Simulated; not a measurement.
# SnH₅BrO₄: molecular dynamics (part 1 of 4)

- system: SnH₅BrO₄
- method: RKS PBE/def2-SVP

It belongs to a series of runs on one base structure; here: dynamics from the highest image of the converged band.

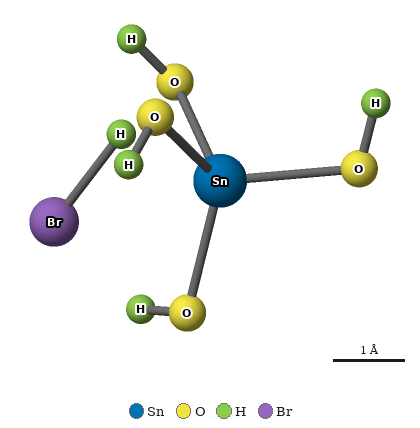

Fig. 1: The structure as given in the input (ball-and-stick view, seen at a tilt). Sticks mark near contacts. Bond lengths as drawn: Br–H 1.67 Å, H–O 0.98 to 1.00 Å and O–Sn 1.97 to 2.10 Å.

The input
```yaml
crystal:
  periodic: [false, false, false]
  atoms:
    - { symbol: Sn, position_ang: [-0.172231, -0.334438, -0.034226] }
    - { symbol: O, position_ang: [-0.228187, 0.367501, 1.94937] }
    - { symbol: H, position_ang: [-0.889806, 1.094768, 1.969935] }
    - { symbol: O, position_ang: [1.550499, -0.151067, -0.967942] }
    - { symbol: H, position_ang: [2.08565, 0.448916, -0.374506] }
    - { symbol: O, position_ang: [-1.683036, 0.818813, -0.650889] }
    - { symbol: H, position_ang: [-1.495425, 1.153088, -1.551567] }
    - { symbol: O, position_ang: [-0.653194, -2.256559, 0.058361] }
    - { symbol: H, position_ang: [-1.520809, -2.351514, 0.501492] }
    - { symbol: Br, position_ang: [2.352554, 1.698235, 1.62782] }
    - { symbol: H, position_ang: [0.896186, 0.966355, 1.99915] }
basis:
  gaussian: { orbitals: def2-SVP }
hamiltonian:
  xc: pbe
md:
  timestep: 0.5
  n_steps: 200
  ensemble: nve
  temperature: 300.0
  initial_velocities: maxwell_boltzmann
  seed: 9600
```

Machine: 4 threads of Arm Neoverse V1, 24 GiB of memory available, shared host.

Launch command:
```bash
dft run input.yaml --threads 4 --pin off --max-ram 5120MiB --backend cpu --events-out ev --progress --plain --runs-dir out
```

Log
```
Engine: dft, aarch64-unknown-linux-gnu
Functional definition: PBE
  parameter kappa = 0.804
  parameter beta = 0.06672455060314922
  exchange = pbe_x(kappa = kappa, mu = beta*pi^2/3)
  correlation = pbe_c(beta = beta)
1498 factors; their error is unknown
mean field evaluation 1: about -84095.1947 eV, gradient 1.0e2 eV
mean field evaluation 2: about -84003.4636 eV, gradient 2.3e2 eV
mean field evaluation 4: about -84112.7425 eV, gradient 3.4e1 eV
mean field evaluation 8: about -84114.9078 eV, gradient 2.5e-1 eV
mean field evaluation 16: about -84114.8301 eV, gradient 1.9e-3 eV
mean field -84114.83006275 eV, -3091.1629897266 hartree, gradient 1.5e-5 eV, S^2 0.000000; 0 other end points of the search recorded, 0 dependent functions left out
the calculation of the forces begins
reference -84114.83010521 eV, -3091.1629912870 hartree; 47, 47 occupied and 92, 92 virtual orbitals, 1498 factors
md step     0: t =     0.00 fs  T =   300.0 K  F+E_penalty+E_count = -84114.83006275 eV  E_kin = 0.349002 eV  conserved = -84114.48106076 eV  (31 SCF iters)
these checks for a lower state are left out or cut short: starts, cluster_reference, orbital_swaps, neighbouring_geometries, increment
1498 factors; their error is unknown
mean field -84114.81913632 eV, -3091.1625881875 hartree, gradient 1.6e-5 eV, S^2 0.000000; 0 other end points of the search recorded, 0 dependent functions left out
the calculation of the forces begins
reference -84114.81917875 eV, -3091.1625897469 hartree; 47, 47 occupied and 92, 92 virtual orbitals, 1498 factors
md step     1: t =     0.50 fs  T =   290.9 K  F+E_penalty+E_count = -84114.81913632 eV  E_kin = 0.338418 eV  conserved = -84114.48071867 eV  (31 SCF iters)
[... from here on the SCF iterations and repeated set-up lines of each step are left out, up to the last step ...]
md step     2: t =     1.00 fs  T =   267.7 K  F+E_penalty+E_count = -84114.79135225 eV  E_kin = 0.311426 eV  conserved = -84114.47992629 eV  (31 SCF iters)
md step     3: t =     1.50 fs  T =   240.5 K  F+E_penalty+E_count = -84114.75887288 eV  E_kin = 0.279827 eV  conserved = -84114.47904607 eV  (31 SCF iters)
md step     4: t =     2.00 fs  T =   220.7 K  F+E_penalty+E_count = -84114.73521879 eV  E_kin = 0.256717 eV  conserved = -84114.47850147 eV  (31 SCF iters)
md step     5: t =     2.50 fs  T =   215.1 K  F+E_penalty+E_count = -84114.72879319 eV  E_kin = 0.250251 eV  conserved = -84114.47854169 eV  (31 SCF iters)
md step     6: t =     3.00 fs  T =   223.5 K  F+E_penalty+E_count = -84114.73906886 eV  E_kin = 0.259976 eV  conserved = -84114.47909276 eV  (31 SCF iters)
md step     7: t =     3.50 fs  T =   238.8 K  F+E_penalty+E_count = -84114.75762570 eV  E_kin = 0.277788 eV  conserved = -84114.47983797 eV  (31 SCF iters)
md step     8: t =     4.00 fs  T =   251.4 K  F+E_penalty+E_count = -84114.77290123 eV  E_kin = 0.292458 eV  conserved = -84114.48044274 eV  (30 SCF iters)
md step     9: t =     4.50 fs  T =   253.3 K  F+E_penalty+E_count = -84114.77539700 eV  E_kin = 0.294691 eV  conserved = -84114.48070609 eV  (31 SCF iters)
md step    10: t =     5.00 fs  T =   241.1 K  F+E_penalty+E_count = -84114.76100145 eV  E_kin = 0.280441 eV  conserved = -84114.48056072 eV  (31 SCF iters)
md step    11: t =     5.50 fs  T =   216.7 K  F+E_penalty+E_count = -84114.73217246 eV  E_kin = 0.252138 eV  conserved = -84114.48003480 eV  (31 SCF iters)
md step    12: t =     6.00 fs  T =   187.5 K  F+E_penalty+E_count = -84114.69741609 eV  E_kin = 0.218145 eV  conserved = -84114.47927090 eV  (31 SCF iters)
md step    13: t =     6.50 fs  T =   163.5 K  F+E_penalty+E_count = -84114.66879474 eV  E_kin = 0.190218 eV  conserved = -84114.47857695 eV  (32 SCF iters)
md step    14: t =     7.00 fs  T =   153.6 K  F+E_penalty+E_count = -84114.65702111 eV  E_kin = 0.178685 eV  conserved = -84114.47833649 eV  (31 SCF iters)
md step    15: t =     7.50 fs  T =   160.7 K  F+E_penalty+E_count = -84114.66567583 eV  E_kin = 0.186929 eV  conserved = -84114.47874653 eV  (31 SCF iters)
md step    16: t =     8.00 fs  T =   179.5 K  F+E_penalty+E_count = -84114.68838318 eV  E_kin = 0.208766 eV  conserved = -84114.47961737 eV  (31 SCF iters)
md step    17: t =     8.50 fs  T =   198.8 K  F+E_penalty+E_count = -84114.71172110 eV  E_kin = 0.231238 eV  conserved = -84114.48048286 eV  (31 SCF iters)
md step    18: t =     9.00 fs  T =   207.5 K  F+E_penalty+E_count = -84114.72227637 eV  E_kin = 0.241370 eV  conserved = -84114.48090616 eV  (31 SCF iters)
md step    19: t =     9.50 fs  T =   200.0 K  F+E_penalty+E_count = -84114.71337994 eV  E_kin = 0.232678 eV  conserved = -84114.48070167 eV  (30 SCF iters)
md step    20: t =    10.00 fs  T =   178.9 K  F+E_penalty+E_count = -84114.68806447 eV  E_kin = 0.208079 eV  conserved = -84114.47998570 eV  (31 SCF iters)
md step    21: t =    10.50 fs  T =   153.2 K  F+E_penalty+E_count = -84114.65729729 eV  E_kin = 0.178183 eV  conserved = -84114.47911474 eV  (31 SCF iters)
md step    22: t =    11.00 fs  T =   134.0 K  F+E_penalty+E_count = -84114.63446765 eV  E_kin = 0.155945 eV  conserved = -84114.47852241 eV  (31 SCF iters)
md step    23: t =    11.50 fs  T =   129.2 K  F+E_penalty+E_count = -84114.62873655 eV  E_kin = 0.150255 eV  conserved = -84114.47848177 eV  (31 SCF iters)
md step    24: t =    12.00 fs  T =   139.2 K  F+E_penalty+E_count = -84114.64084460 eV  E_kin = 0.161895 eV  conserved = -84114.47894986 eV  (32 SCF iters)
md step    25: t =    12.50 fs  T =   158.2 K  F+E_penalty+E_count = -84114.66365467 eV  E_kin = 0.184013 eV  conserved = -84114.47964127 eV  (31 SCF iters)
md step    26: t =    13.00 fs  T =   177.2 K  F+E_penalty+E_count = -84114.68640569 eV  E_kin = 0.206159 eV  conserved = -84114.48024640 eV  (31 SCF iters)
md step    27: t =    13.50 fs  T =   188.2 K  F+E_penalty+E_count = -84114.69952842 eV  E_kin = 0.218950 eV  conserved = -84114.48057892 eV  (31 SCF iters)
md step    28: t =    14.00 fs  T =   186.7 K  F+E_penalty+E_count = -84114.69775264 eV  E_kin = 0.217182 eV  conserved = -84114.48057095 eV  (31 SCF iters)
md step    29: t =    14.50 fs  T =   172.9 K  F+E_penalty+E_count = -84114.68135577 eV  E_kin = 0.201140 eV  conserved = -84114.48021570 eV  (31 SCF iters)
md step    30: t =    15.00 fs  T =   151.8 K  F+E_penalty+E_count = -84114.65622913 eV  E_kin = 0.176649 eV  conserved = -84114.47957970 eV  (31 SCF iters)
md step    31: t =    15.50 fs  T =   132.1 K  F+E_penalty+E_count = -84114.63258752 eV  E_kin = 0.153709 eV  conserved = -84114.47887860 eV  (31 SCF iters)
md step    32: t =    16.00 fs  T =   122.8 K  F+E_penalty+E_count = -84114.62137884 eV  E_kin = 0.142904 eV  conserved = -84114.47847483 eV  (31 SCF iters)
md step    33: t =    16.50 fs  T =   129.0 K  F+E_penalty+E_count = -84114.62872181 eV  E_kin = 0.150056 eV  conserved = -84114.47866573 eV  (31 SCF iters)
md step    34: t =    17.00 fs  T =   148.0 K  F+E_penalty+E_count = -84114.65156534 eV  E_kin = 0.172158 eV  conserved = -84114.47940771 eV  (31 SCF iters)
md step    35: t =    17.50 fs  T =   170.3 K  F+E_penalty+E_count = -84114.67845535 eV  E_kin = 0.198159 eV  conserved = -84114.48029594 eV  (31 SCF iters)
md step    36: t =    18.00 fs  T =   184.6 K  F+E_penalty+E_count = -84114.69564362 eV  E_kin = 0.214800 eV  conserved = -84114.48084390 eV  (30 SCF iters)
md step    37: t =    18.50 fs  T =   183.7 K  F+E_penalty+E_count = -84114.69449417 eV  E_kin = 0.213711 eV  conserved = -84114.48078309 eV  (30 SCF iters)
md step    38: t =    19.00 fs  T =   168.1 K  F+E_penalty+E_count = -84114.67570056 eV  E_kin = 0.195528 eV  conserved = -84114.48017243 eV  (30 SCF iters)
md step    39: t =    19.50 fs  T =   145.4 K  F+E_penalty+E_count = -84114.64846436 eV  E_kin = 0.169123 eV  conserved = -84114.47934185 eV  (30 SCF iters)
md step    40: t =    20.00 fs  T =   126.1 K  F+E_penalty+E_count = -84114.62546025 eV  E_kin = 0.146743 eV  conserved = -84114.47871686 eV  (32 SCF iters)
md step    41: t =    20.50 fs  T =   118.4 K  F+E_penalty+E_count = -84114.61632207 eV  E_kin = 0.137740 eV  conserved = -84114.47858252 eV  (32 SCF iters)
md step    42: t =    21.00 fs  T =   124.1 K  F+E_penalty+E_count = -84114.62325285 eV  E_kin = 0.144326 eV  conserved = -84114.47892712 eV  (31 SCF iters)
md step    43: t =    21.50 fs  T =   138.9 K  F+E_penalty+E_count = -84114.64106648 eV  E_kin = 0.161562 eV  conserved = -84114.47950434 eV  (31 SCF iters)
md step    44: t =    22.00 fs  T =   155.4 K  F+E_penalty+E_count = -84114.66080841 eV  E_kin = 0.180768 eV  conserved = -84114.48003999 eV  (32 SCF iters)
md step    45: t =    22.50 fs  T =   166.4 K  F+E_penalty+E_count = -84114.67399688 eV  E_kin = 0.193625 eV  conserved = -84114.48037234 eV  (31 SCF iters)
md step    46: t =    23.00 fs  T =   167.5 K  F+E_penalty+E_count = -84114.67534004 eV  E_kin = 0.194898 eV  conserved = -84114.48044209 eV  (31 SCF iters)
md step    47: t =    23.50 fs  T =   157.9 K  F+E_penalty+E_count = -84114.66388604 eV  E_kin = 0.183664 eV  conserved = -84114.48022175 eV  (31 SCF iters)
md step    48: t =    24.00 fs  T =   140.7 K  F+E_penalty+E_count = -84114.64344929 eV  E_kin = 0.163728 eV  conserved = -84114.47972079 eV  (31 SCF iters)
md step    49: t =    24.50 fs  T =   123.1 K  F+E_penalty+E_count = -84114.62222918 eV  E_kin = 0.143154 eV  conserved = -84114.47907530 eV  (33 SCF iters)
md step    50: t =    25.00 fs  T =   113.3 K  F+E_penalty+E_count = -84114.61040468 eV  E_kin = 0.131802 eV  conserved = -84114.47860226 eV  (32 SCF iters)
md step    51: t =    25.50 fs  T =   117.4 K  F+E_penalty+E_count = -84114.61519772 eV  E_kin = 0.136554 eV  conserved = -84114.47864393 eV  (32 SCF iters)
md step    52: t =    26.00 fs  T =   134.6 K  F+E_penalty+E_count = -84114.63584084 eV  E_kin = 0.156574 eV  conserved = -84114.47926652 eV  (32 SCF iters)
md step    53: t =    26.50 fs  T =   157.0 K  F+E_penalty+E_count = -84114.66274212 eV  E_kin = 0.182602 eV  conserved = -84114.48014032 eV  (31 SCF iters)
md step    54: t =    27.00 fs  T =   173.4 K  F+E_penalty+E_count = -84114.68247878 eV  E_kin = 0.201715 eV  conserved = -84114.48076426 eV  (32 SCF iters)
md step    55: t =    27.50 fs  T =   175.8 K  F+E_penalty+E_count = -84114.68536341 eV  E_kin = 0.204558 eV  conserved = -84114.48080506 eV  (31 SCF iters)
md step    56: t =    28.00 fs  T =   163.6 K  F+E_penalty+E_count = -84114.67059205 eV  E_kin = 0.190325 eV  conserved = -84114.48026711 eV  (31 SCF iters)
md step    57: t =    28.50 fs  T =   143.4 K  F+E_penalty+E_count = -84114.64626144 eV  E_kin = 0.166803 eV  conserved = -84114.47945843 eV  (31 SCF iters)
md step    58: t =    29.00 fs  T =   125.4 K  F+E_penalty+E_count = -84114.62468604 eV  E_kin = 0.145872 eV  conserved = -84114.47881386 eV  (31 SCF iters)
md step    59: t =    29.50 fs  T =   117.9 K  F+E_penalty+E_count = -84114.61576643 eV  E_kin = 0.137124 eV  conserved = -84114.47864218 eV  (33 SCF iters)
md step    60: t =    30.00 fs  T =   123.2 K  F+E_penalty+E_count = -84114.62224787 eV  E_kin = 0.143297 eV  conserved = -84114.47895067 eV  (32 SCF iters)
md step    61: t =    30.50 fs  T =   137.5 K  F+E_penalty+E_count = -84114.63947712 eV  E_kin = 0.159981 eV  conserved = -84114.47949565 eV  (32 SCF iters)
md step    62: t =    31.00 fs  T =   153.8 K  F+E_penalty+E_count = -84114.65896638 eV  E_kin = 0.178968 eV  conserved = -84114.47999879 eV  (32 SCF iters)
md step    63: t =    31.50 fs  T =   165.4 K  F+E_penalty+E_count = -84114.67266788 eV  E_kin = 0.192360 eV  conserved = -84114.48030742 eV  (31 SCF iters)
md step    64: t =    32.00 fs  T =   167.8 K  F+E_penalty+E_count = -84114.67555653 eV  E_kin = 0.195172 eV  conserved = -84114.48038430 eV  (31 SCF iters)
md step    65: t =    32.50 fs  T =   160.1 K  F+E_penalty+E_count = -84114.66646105 eV  E_kin = 0.186242 eV  conserved = -84114.48021906 eV  (31 SCF iters)
md step    66: t =    33.00 fs  T =   144.8 K  F+E_penalty+E_count = -84114.64827590 eV  E_kin = 0.168471 eV  conserved = -84114.47980459 eV  (32 SCF iters)
md step    67: t =    33.50 fs  T =   127.8 K  F+E_penalty+E_count = -84114.62787317 eV  E_kin = 0.148655 eV  conserved = -84114.47921822 eV  (32 SCF iters)
md step    68: t =    34.00 fs  T =   116.8 K  F+E_penalty+E_count = -84114.61458097 eV  E_kin = 0.135867 eV  conserved = -84114.47871432 eV  (32 SCF iters)
md step    69: t =    34.50 fs  T =   118.2 K  F+E_penalty+E_count = -84114.61613085 eV  E_kin = 0.137494 eV  conserved = -84114.47863720 eV  (32 SCF iters)
md step    70: t =    35.00 fs  T =   132.7 K  F+E_penalty+E_count = -84114.63355141 eV  E_kin = 0.154413 eV  conserved = -84114.47913841 eV  (32 SCF iters)
md step    71: t =    35.50 fs  T =   154.0 K  F+E_penalty+E_count = -84114.65909978 eV  E_kin = 0.179124 eV  conserved = -84114.47997530 eV  (31 SCF iters)
md step    72: t =    36.00 fs  T =   171.3 K  F+E_penalty+E_count = -84114.67996940 eV  E_kin = 0.199312 eV  conserved = -84114.48065764 eV  (31 SCF iters)
md step    73: t =    36.50 fs  T =   176.1 K  F+E_penalty+E_count = -84114.68565590 eV  E_kin = 0.204861 eV  conserved = -84114.48079456 eV  (31 SCF iters)
md step    74: t =    37.00 fs  T =   166.4 K  F+E_penalty+E_count = -84114.67391583 eV  E_kin = 0.193587 eV  conserved = -84114.48032862 eV  (31 SCF iters)
md step    75: t =    37.50 fs  T =   148.0 K  F+E_penalty+E_count = -84114.65170561 eV  E_kin = 0.172160 eV  conserved = -84114.47954520 eV  (31 SCF iters)
md step    76: t =    38.00 fs  T =   130.7 K  F+E_penalty+E_count = -84114.63088609 eV  E_kin = 0.151994 eV  conserved = -84114.47889193 eV  (31 SCF iters)
md step    77: t =    38.50 fs  T =   122.7 K  F+E_penalty+E_count = -84114.62144049 eV  E_kin = 0.142739 eV  conserved = -84114.47870160 eV  (31 SCF iters)
md step    78: t =    39.00 fs  T =   126.7 K  F+E_penalty+E_count = -84114.62640108 eV  E_kin = 0.147410 eV  conserved = -84114.47899106 eV  (31 SCF iters)
md step    79: t =    39.50 fs  T =   139.2 K  F+E_penalty+E_count = -84114.64145321 eV  E_kin = 0.161944 eV  conserved = -84114.47950884 eV  (31 SCF iters)
md step    80: t =    40.00 fs  T =   153.5 K  F+E_penalty+E_count = -84114.65858745 eV  E_kin = 0.178620 eV  conserved = -84114.47996748 eV  (31 SCF iters)
md step    81: t =    40.50 fs  T =   163.5 K  F+E_penalty+E_count = -84114.67047269 eV  E_kin = 0.190250 eV  conserved = -84114.48022305 eV  (30 SCF iters)
md step    82: t =    41.00 fs  T =   165.6 K  F+E_penalty+E_count = -84114.67286916 eV  E_kin = 0.192598 eV  conserved = -84114.48027100 eV  (31 SCF iters)
md step    83: t =    41.50 fs  T =   158.9 K  F+E_penalty+E_count = -84114.66496342 eV  E_kin = 0.184824 eV  conserved = -84114.48013936 eV  (32 SCF iters)
md step    84: t =    42.00 fs  T =   145.5 K  F+E_penalty+E_count = -84114.64904531 eV  E_kin = 0.169219 eV  conserved = -84114.47982633 eV  (31 SCF iters)
md step    85: t =    42.50 fs  T =   129.8 K  F+E_penalty+E_count = -84114.63038628 eV  E_kin = 0.151030 eV  conserved = -84114.47935657 eV  (32 SCF iters)
md step    86: t =    43.00 fs  T =   118.3 K  F+E_penalty+E_count = -84114.61655206 eV  E_kin = 0.137659 eV  conserved = -84114.47889314 eV  (32 SCF iters)
md step    87: t =    43.50 fs  T =   116.9 K  F+E_penalty+E_count = -84114.61468823 eV  E_kin = 0.135953 eV  conserved = -84114.47873502 eV  (32 SCF iters)
md step    88: t =    44.00 fs  T =   127.2 K  F+E_penalty+E_count = -84114.62705209 eV  E_kin = 0.147958 eV  conserved = -84114.47909370 eV  (31 SCF iters)
md step    89: t =    44.50 fs  T =   144.6 K  F+E_penalty+E_count = -84114.64806583 eV  E_kin = 0.168227 eV  conserved = -84114.47983881 eV  (31 SCF iters)
md step    90: t =    45.00 fs  T =   159.8 K  F+E_penalty+E_count = -84114.66642363 eV  E_kin = 0.185898 eV  conserved = -84114.48052605 eV  (31 SCF iters)
md step    91: t =    45.50 fs  T =   164.2 K  F+E_penalty+E_count = -84114.67173644 eV  E_kin = 0.191015 eV  conserved = -84114.48072147 eV  (31 SCF iters)
md step    92: t =    46.00 fs  T =   155.3 K  F+E_penalty+E_count = -84114.66102767 eV  E_kin = 0.180720 eV  conserved = -84114.48030803 eV  (31 SCF iters)
md step    93: t =    46.50 fs  T =   138.4 K  F+E_penalty+E_count = -84114.64051293 eV  E_kin = 0.160961 eV  conserved = -84114.47955201 eV  (31 SCF iters)
md step    94: t =    47.00 fs  T =   122.7 K  F+E_penalty+E_count = -84114.62162759 eV  E_kin = 0.142715 eV  conserved = -84114.47891282 eV  (32 SCF iters)
md step    95: t =    47.50 fs  T =   116.4 K  F+E_penalty+E_count = -84114.61411819 eV  E_kin = 0.135386 eV  conserved = -84114.47873196 eV  (32 SCF iters)
md step    96: t =    48.00 fs  T =   121.9 K  F+E_penalty+E_count = -84114.62085615 eV  E_kin = 0.141837 eV  conserved = -84114.47901931 eV  (32 SCF iters)
md step    97: t =    48.50 fs  T =   135.8 K  F+E_penalty+E_count = -84114.63753866 eV  E_kin = 0.158026 eV  conserved = -84114.47951286 eV  (31 SCF iters)
md step    98: t =    49.00 fs  T =   151.8 K  F+E_penalty+E_count = -84114.65649094 eV  E_kin = 0.176566 eV  conserved = -84114.47992535 eV  (31 SCF iters)
md step    99: t =    49.50 fs  T =   164.1 K  F+E_penalty+E_count = -84114.67103392 eV  E_kin = 0.190906 eV  conserved = -84114.48012807 eV  (32 SCF iters)
md step   100: t =    50.00 fs  T =   169.8 K  F+E_penalty+E_count = -84114.67765542 eV  E_kin = 0.197509 eV  conserved = -84114.48014592 eV  (32 SCF iters)
md step   101: t =    50.50 fs  T =   168.3 K  F+E_penalty+E_count = -84114.67588044 eV  E_kin = 0.195836 eV  conserved = -84114.48004418 eV  (31 SCF iters)
md step   102: t =    51.00 fs  T =   161.2 K  F+E_penalty+E_count = -84114.66739828 eV  E_kin = 0.187558 eV  conserved = -84114.47984075 eV  (32 SCF iters)
md step   103: t =    51.50 fs  T =   151.4 K  F+E_penalty+E_count = -84114.65570629 eV  E_kin = 0.176182 eV  conserved = -84114.47952390 eV  (32 SCF iters)
md step   104: t =    52.00 fs  T =   143.5 K  F+E_penalty+E_count = -84114.64603921 eV  E_kin = 0.166883 eV  conserved = -84114.47915638 eV  (33 SCF iters)
md step   105: t =    52.50 fs  T =   142.0 K  F+E_penalty+E_count = -84114.64415093 eV  E_kin = 0.165206 eV  conserved = -84114.47894500 eV  (32 SCF iters)
md step   106: t =    53.00 fs  T =   149.6 K  F+E_penalty+E_count = -84114.65313750 eV  E_kin = 0.174013 eV  conserved = -84114.47912417 eV  (32 SCF iters)
md step   107: t =    53.50 fs  T =   163.7 K  F+E_penalty+E_count = -84114.67011278 eV  E_kin = 0.190413 eV  conserved = -84114.47969942 eV  (31 SCF iters)
```

Time and hardware: the PBE/def2-SVP dynamics run behind this (11 atoms in its input) took 6.1 min on 4 threads of Arm Neoverse V1. The machine was shared with other jobs. The program was a development build.
